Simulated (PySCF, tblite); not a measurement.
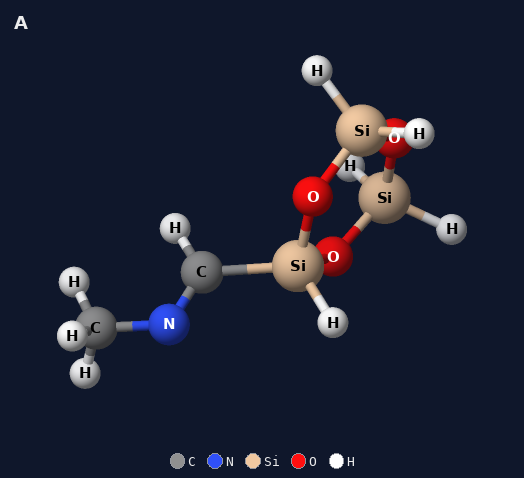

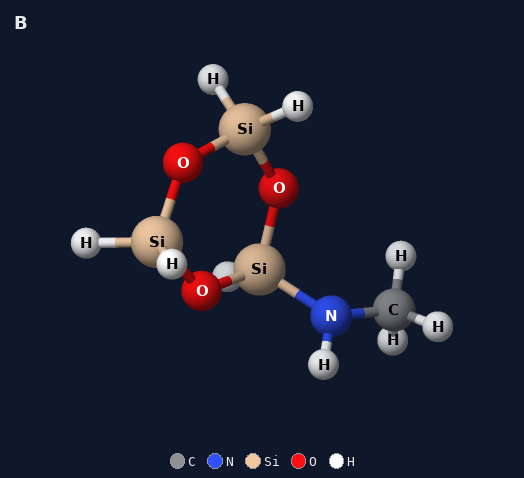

Two related species, optimised with GFN2-xTB; properties computed with PySCF 2.14.0. Both: charge 0, singlet.

What are A and B?

Answer. A is C2H9NO3Si3 (C/N=C/[SiH]1O[SiH2]O[SiH2]O1), B is CH9NO3Si3 (CN[SiH]1O[SiH2]O[SiH2]O1).

Compare them. With PBE0/pcSseg-1: dipole moment (D), HOMO–LUMO gap (eV), HOMO energy (Kohn–Sham orbital) (eV), shielding of N (ppm), Hirshfeld charge of N (e), IAO charge of N (e). With GFN2-xTB: mean N–C length (Å).

```json
{"quantity": "dipole moment (D)", "A": "1.41", "B": "1.36"}
{"quantity": "HOMO–LUMO gap (eV)", "A": "6.32", "B": "7.95"}
{"quantity": "HOMO energy (Kohn–Sham orbital) (eV)", "A": "−7.09", "B": "−7.05"}
{"quantity": "shielding of N (ppm)", "A": "−181.0", "B": "227.1"}
{"quantity": "Hirshfeld charge of N (e)", "A": "−0.13", "B": "−0.25"}
{"quantity": "IAO charge of N (e)", "A": "−0.23", "B": "−0.69"}
{"quantity": "mean N–C length (Å)", "A": "1.343", "B": "1.444"}
```

Each is one conformer, and GFN2-xTB frequency runs at these geometries show minima.

The geometry is semi-empirical. Around Si such bond lengths and angles can be off by a tenth of an ångström or more and by several degrees, and values that hang on the shape move with them.

Wall time of the runs with 17 to 18 atoms in the input: PBE0/pcSseg-1 NMR shielding in PySCF (2 runs), 27 to 43 s each. They ran on one thread of Arm Neoverse V2. The times give a sense of scale. The hosts were shared with other jobs.
